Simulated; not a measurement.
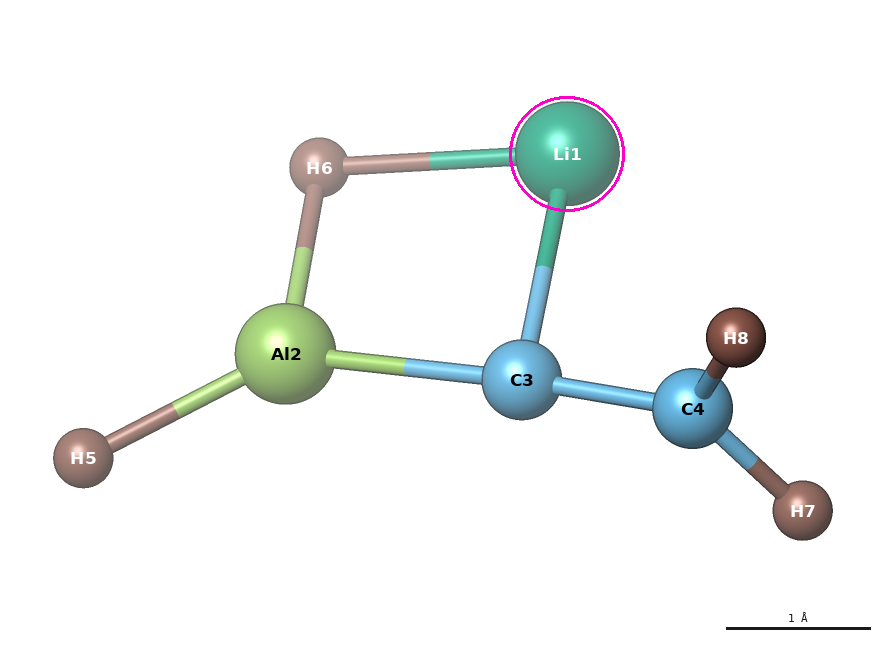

Orthographic view. Distant atoms are faded towards the background colour. Computed geometry: PBE-D4/def2-SVP optimisation. No frequency run is at hand to confirm it as a minimum.

Question: Which atoms are bonded to the circled atom?

Answer: The circled atom is Li1; it is bonded to C3, H6.

Question: Which atom is nearest the viewer?

Answer: H8, 1.8 Å in front of the mean position.

Question: Which atom is farthest from the viewer?

Answer: H6, 1.6 Å behind the mean position.

Question: What is the shortest path along bonds from the circled atom to H8?

Answer: Li1–C3–C4–H8, 3 bonds; through space the two are 3.24 Å apart.

Cost: the run behind this (8 atoms in its input) took 36 s of wall time on 2 threads of AMD EPYC 9B45. The host was shared, and the program was a development build.
